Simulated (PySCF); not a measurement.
Geometry relaxation, with input and output: C$_{3}$H$_{8}$OSi

The run: geometry relaxation of C$_{3}$H$_{8}$OSi, SMILES C=C(C)O[SiH3]. Method and program: PBE0-D3(BJ)/def2-SVP geometry optimisation, gas phase (PySCF 2.14.0).

It belongs to a series of runs on one base structure; here: constitutional isomer.

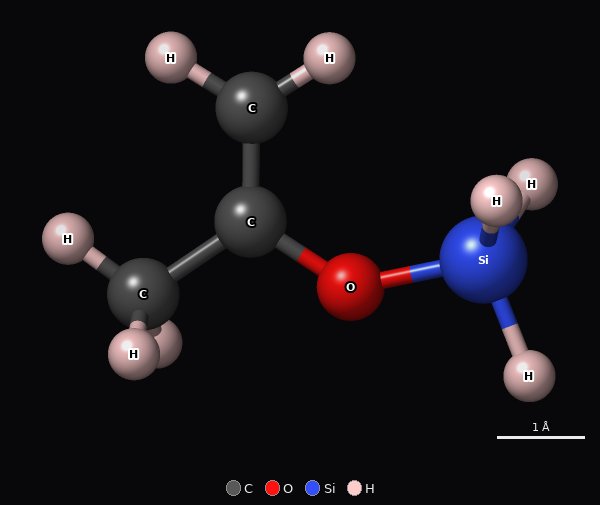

**Figure 1.** The starting structure (ball-and-stick view, seen at a tilt). Bond lengths as drawn: C–C 1.31 to 1.51 Å, C–H 1.06 to 1.10 Å, C–O 1.38 Å, H–Si 1.44 to 1.46 Å and O–Si 1.59 Å.

### The input
```
{"job": {"xc": "PBE0", "basis": "def2-SVP", "d3": "d3bj", "grid": 1, "shake": 0.01, "kind": "geom"}, "charge": 0, "multiplicity": 1}
C     -0.611720     0.971910     0.969730
C     -0.577080     0.033640     0.052200
C     -1.792580    -0.645410    -0.540280
O      0.618660    -0.440620    -0.458840
Si     2.153840    -0.125730    -0.215980
H     -1.578580     1.352600     1.339040
H      0.267040     1.454700     1.357670
H     -1.705130    -1.706970    -0.337310
H     -1.783050    -0.501840    -1.592880
H     -2.690770    -0.244080    -0.100020
H      2.458260     1.272370    -0.519480
H      2.740720    -1.065260    -1.139680
H      2.506220    -0.372200     1.175500
```

The first line tells a small driver script what to run in PySCF; the rest is the geometry in Å.

Hardware: 1 CPU thread, shared host.

Launch command:
```bash
OMP_NUM_THREADS=1 python <driver script> task.json out
```

### Log
```
step   0  E = -483.26369855  max force = 0.085620
step   1  E = -483.27575702  max force = 0.014451
step   2  E = -483.27632555  max force = 0.004786
step   3  E = -483.27639405  max force = 0.001101
step   4  E = -483.27642679  max force = 0.001616
step   5  E = -483.27645439  max force = 0.000852
step   6  E = -483.27648653  max force = 0.000677
step   7  E = -483.27650591  max force = 0.000889
step   8  E = -483.27651733  max force = 0.000343
optimisation converged
```

### Trajectory as extended XYZ (Å, eV, eV/Å), 9 frames, from step=0 to step=8
```
13
Properties=species:S:1:pos:R:3:forces:R:3 step=0 energy=-13150.27505
C    -0.6117    0.9719    0.9697   -1.0514   1.2045   0.9609
C    -0.5771    0.0336    0.0522    0.5888  -1.3382  -1.2812
C    -1.7926   -0.6454   -0.5403    1.5126   0.3509   1.2593
O     0.6187   -0.4406   -0.4588   -4.4027  -0.4390  -0.2926
Si    2.1538   -0.1257   -0.2160    1.7444   0.5669   0.3953
H    -1.5786    1.3526    1.3390    0.3419  -0.2127  -0.1114
H     0.2670    1.4547    1.3577    0.6111   0.1978   0.2300
H    -1.7051   -1.7070   -0.3373   -0.1355  -0.6031   0.0306
H    -1.7831   -0.5018   -1.5929   -0.1253   0.1321  -1.4248
H    -2.6908   -0.2441   -0.1000   -0.5952   0.1779   0.2008
H     2.4583    1.2724   -0.5195    0.2811   0.5997  -0.2023
H     2.7407   -1.0653   -1.1397    0.8646  -0.4574  -0.4863
H     2.5062   -0.3722    1.1755    0.3657  -0.1793   0.7217
13
Properties=species:S:1:pos:R:3:forces:R:3 step=1 energy=-13150.60318
C    -0.5220    0.9651    1.0310    0.2804  -0.1778  -0.0996
C    -0.5830    0.0314    0.0697   -0.2552   0.1053   0.0725
C    -1.8374   -0.6349   -0.3890   -0.0563   0.0473  -0.2452
O     0.4730   -0.4288   -0.6372    0.7431   0.0055   0.0001
Si    2.1203   -0.1032   -0.3953   -0.3384  -0.0445   0.0342
H    -1.4236    1.2524    1.5612   -0.1620   0.0959   0.0617
H     0.4171    1.4359    1.3363   -0.0123  -0.0147  -0.0336
H    -1.7739   -1.7196   -0.2067   -0.0231   0.0027   0.0028
H    -1.9225   -0.4994   -1.4860   -0.0726  -0.0461   0.2353
H    -2.7345   -0.2323    0.1014    0.0774  -0.0173  -0.0116
H     2.4289    1.3218   -0.7202   -0.0221  -0.0176   0.0176
H     2.8691   -1.0098   -1.3109   -0.1239   0.0360   0.0001
H     2.5000   -0.3906    1.0221   -0.0350   0.0251  -0.0344
13
Properties=species:S:1:pos:R:3:forces:R:3 step=2 energy=-13150.61865
C    -0.4937    0.9490    1.0101   -0.0318   0.0140   0.0525
C    -0.5798    0.0172    0.0515   -0.1094   0.0358  -0.0176
C    -1.8457   -0.6415   -0.3944    0.0849   0.0353  -0.0571
O     0.4867   -0.4418   -0.6472    0.2461  -0.0870  -0.0021
Si    2.1134   -0.0898   -0.3727   -0.1925  -0.0365  -0.0275
H    -1.3866    1.2809    1.5410    0.0119  -0.0117  -0.0186
H     0.4596    1.4011    1.2962   -0.0061   0.0136  -0.0018
H    -1.7916   -1.7266   -0.2114    0.0008   0.0023   0.0127
H    -1.9639   -0.5085   -1.4822   -0.0200   0.0036   0.0328
H    -2.7248   -0.2312    0.1171    0.0123   0.0040   0.0233
H     2.3991    1.3430   -0.6772    0.0084   0.0089   0.0191
H     2.8651   -0.9758   -1.2990   -0.0081   0.0060  -0.0158
H     2.4738   -0.3878    1.0448    0.0033   0.0116   0.0002
13
Properties=species:S:1:pos:R:3:forces:R:3 step=3 energy=-13150.62051
C    -0.4963    0.9484    0.9996    0.0223   0.0216   0.0012
C    -0.5732    0.0140    0.0422   -0.0279   0.0424   0.0100
C    -1.8420   -0.6396   -0.3925    0.0403  -0.0401  -0.0296
O     0.4973   -0.4528   -0.6504   -0.0255  -0.0352   0.0566
Si    2.1153   -0.0935   -0.3677   -0.0531  -0.0019  -0.0303
H    -1.3985    1.2772    1.5168    0.0296  -0.0012  -0.0065
H     0.4505    1.4113    1.2897   -0.0007   0.0043   0.0093
H    -1.7913   -1.7239   -0.2046   -0.0040  -0.0057  -0.0030
H    -1.9785   -0.5088   -1.4766   -0.0090   0.0084  -0.0305
H    -2.7097   -0.2230    0.1328   -0.0066  -0.0041   0.0102
H     2.3936    1.3455   -0.6502    0.0093   0.0087   0.0121
H     2.8682   -0.9618   -1.3088    0.0179   0.0020  -0.0074
H     2.4762   -0.4049    1.0463    0.0073   0.0008   0.0078
13
Properties=species:S:1:pos:R:3:forces:R:3 step=4 energy=-13150.62140
C    -0.4901    0.9545    0.9957   -0.0461  -0.0121  -0.0338
C    -0.5770    0.0148    0.0436    0.0831   0.0138  -0.0163
C    -1.8398   -0.6439   -0.3971   -0.0480   0.0085   0.0591
O     0.4937   -0.4619   -0.6429   -0.0443  -0.0354   0.0276
Si    2.1074   -0.0956   -0.3619    0.0428   0.0196  -0.0233
H    -1.3879    1.2942    1.5116   -0.0017   0.0086   0.0095
H     0.4602    1.4132    1.2811   -0.0036  -0.0089   0.0015
H    -1.7861   -1.7280   -0.2084    0.0074   0.0042  -0.0057
H    -1.9780   -0.5127   -1.4809    0.0104   0.0154  -0.0269
H    -2.7087   -0.2309    0.1294   -0.0251  -0.0104  -0.0016
H     2.3789    1.3481   -0.6295    0.0040   0.0024   0.0031
H     2.8641   -0.9498   -1.3134    0.0146   0.0020   0.0020
H     2.4748   -0.4139    1.0492    0.0065  -0.0076   0.0047
13
Properties=species:S:1:pos:R:3:forces:R:3 step=5 energy=-13150.62215
C    -0.4937    0.9550    0.9949    0.0066  -0.0026  -0.0182
C    -0.5768    0.0119    0.0462    0.0198   0.0069  -0.0142
C    -1.8414   -0.6434   -0.3976   -0.0257   0.0108   0.0212
O     0.4953   -0.4705   -0.6345   -0.0417  -0.0253   0.0347
Si    2.1092   -0.0969   -0.3614    0.0438   0.0242  -0.0072
H    -1.3904    1.3027    1.5072   -0.0143  -0.0080  -0.0036
H     0.4576    1.4088    1.2845    0.0044   0.0005   0.0009
H    -1.7896   -1.7279   -0.2109    0.0065   0.0018  -0.0083
H    -1.9746   -0.5094   -1.4825    0.0043   0.0049  -0.0049
H    -2.7129   -0.2310    0.1258   -0.0009  -0.0045  -0.0029
H     2.3746    1.3479   -0.6304   -0.0039  -0.0022   0.0000
H     2.8696   -0.9477   -1.3136   -0.0010   0.0013   0.0038
H     2.4846   -0.4114    1.0489    0.0022  -0.0078  -0.0014
13
Properties=species:S:1:pos:R:3:forces:R:3 step=6 energy=-13150.62303
C    -0.4976    0.9555    0.9940    0.0058   0.0108   0.0208
C    -0.5754    0.0039    0.0543   -0.0184  -0.0088  -0.0278
C    -1.8433   -0.6398   -0.4008    0.0129   0.0107  -0.0312
O     0.4998   -0.4961   -0.6080   -0.0239  -0.0194   0.0202
Si    2.1130   -0.1001   -0.3575    0.0348   0.0240   0.0138
H    -1.4019    1.3128    1.4863    0.0000   0.0047   0.0054
H     0.4524    1.4019    1.2991   -0.0004   0.0013  -0.0071
H    -1.7989   -1.7256   -0.2205    0.0028  -0.0028  -0.0095
H    -1.9643   -0.4980   -1.4871   -0.0052  -0.0095   0.0237
H    -2.7187   -0.2264    0.1160    0.0273   0.0049  -0.0021
H     2.3582    1.3464   -0.6379   -0.0152  -0.0066  -0.0028
H     2.8769   -0.9462   -1.3115   -0.0165  -0.0034   0.0047
H     2.5115   -0.4002    1.0502   -0.0041  -0.0057  -0.0081
13
Properties=species:S:1:pos:R:3:forces:R:3 step=7 energy=-13150.62356
C    -0.5021    0.9546    0.9945    0.0364   0.0171   0.0313
C    -0.5747   -0.0059    0.0635   -0.0457  -0.0125  -0.0196
C    -1.8424   -0.6361   -0.4095    0.0129   0.0018  -0.0361
O     0.5048   -0.5280   -0.5738   -0.0233   0.0026   0.0086
Si    2.1144   -0.1035   -0.3493    0.0360   0.0217   0.0198
H    -1.4078    1.3316    1.4697   -0.0047  -0.0090  -0.0130
H     0.4492    1.3892    1.3121    0.0071   0.0046  -0.0024
H    -1.8073   -1.7234   -0.2375   -0.0013  -0.0037  -0.0060
H    -1.9504   -0.4851   -1.4961   -0.0070  -0.0115   0.0232
H    -2.7200   -0.2196    0.1008    0.0215   0.0067  -0.0006
H     2.3303    1.3437   -0.6494   -0.0155  -0.0063  -0.0032
H     2.8785   -0.9484   -1.3039   -0.0127  -0.0080   0.0051
H     2.5390   -0.3811    1.0554   -0.0038  -0.0034  -0.0071
13
Properties=species:S:1:pos:R:3:forces:R:3 step=8 energy=-13150.62387
C    -0.5016    0.9515    0.9972    0.0123   0.0049   0.0150
C    -0.5741   -0.0116    0.0684   -0.0170  -0.0039  -0.0052
C    -1.8417   -0.6320   -0.4166    0.0112   0.0004  -0.0176
O     0.5076   -0.5455   -0.5545   -0.0084   0.0002  -0.0067
Si    2.1150   -0.1046   -0.3437    0.0115   0.0085   0.0092
H    -1.4099    1.3376    1.4596   -0.0013  -0.0002  -0.0038
H     0.4502    1.3782    1.3239    0.0014   0.0012  -0.0022
H    -1.8142   -1.7205   -0.2502   -0.0018  -0.0009   0.0006
H    -1.9426   -0.4756   -1.5026   -0.0042  -0.0050   0.0079
H    -2.7189   -0.2119    0.0906    0.0066   0.0034   0.0006
H     2.3119    1.3404   -0.6650   -0.0065  -0.0023  -0.0007
H     2.8787   -0.9570   -1.2916   -0.0038  -0.0059   0.0045
H     2.5513   -0.3609    1.0611   -0.0001  -0.0003  -0.0015
```

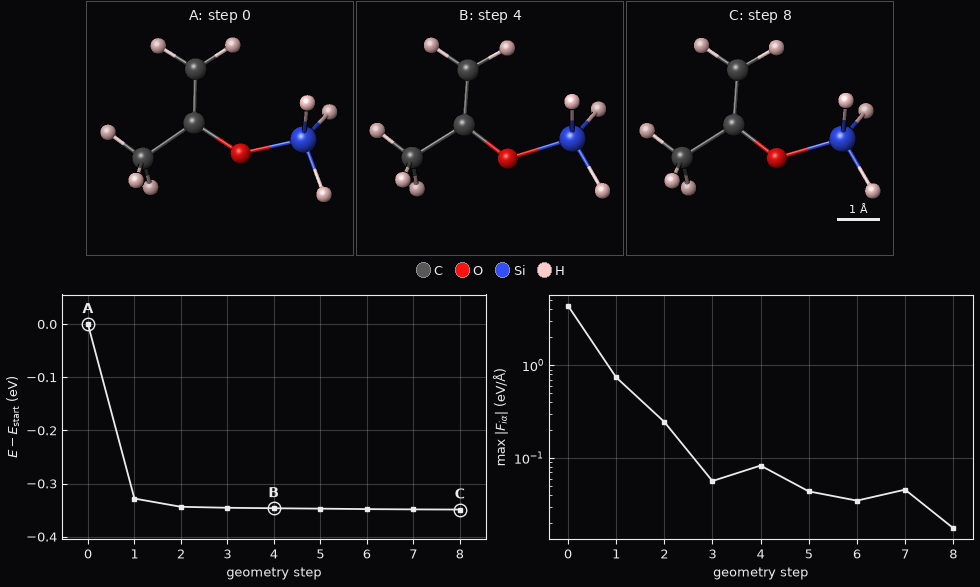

**Figure 2.** Frames of the relaxation (ball-and-stick view, seen at a tilt) above the curves, on which the letters mark them (steps are counted from 0).

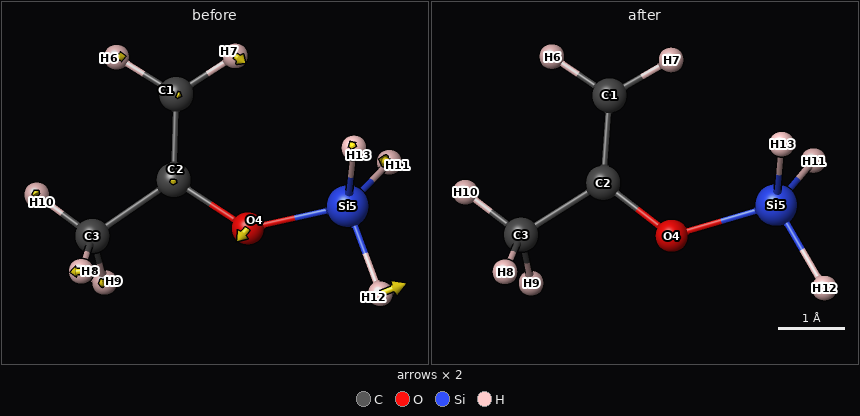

**Figure 3.** Before (left) and after (right) the relaxation, at one scale (ball-and-stick view, seen at a tilt). The yellow arrows give the displacements, magnified 2 times. The atom that moves furthest after the best rigid fit is H12 (0.23 Å). By element the largest moves are H 0.23 Å, O 0.15 Å, C 0.05 Å, Si 0.03 Å. Distances before and after: O4–Si5 1.586 → 1.680 Å, Si5–H12 1.442 → 1.486 Å, C3–H9 1.062 → 1.102 Å, Si5–H11 1.463 → 1.493 Å. Among the angles that change: C2–O4–Si5 135.4° → 127.0°, O4–Si5–H12 99.6° → 105.1°, H11–Si5–H12 113.9° → 110.5°. After 8 geometry steps the energy has fallen by 0.349 eV. Largest force component: 4.4 eV/Å at the start, 0.018 eV/Å at the end. (Atoms are counted from 1 in the order of the input.)

### Key numbers

| quantity | value |
| --- | --- |
| outcome | converged |
| total energy | −483.276517 hartree |
| dipole moment | 0.10 D |
| point group | C1 |
| wall time | 36 s |
| peak memory | 0.47 GiB |

Hardware used: one thread of Arm Neoverse V2. The machine was shared with other jobs.
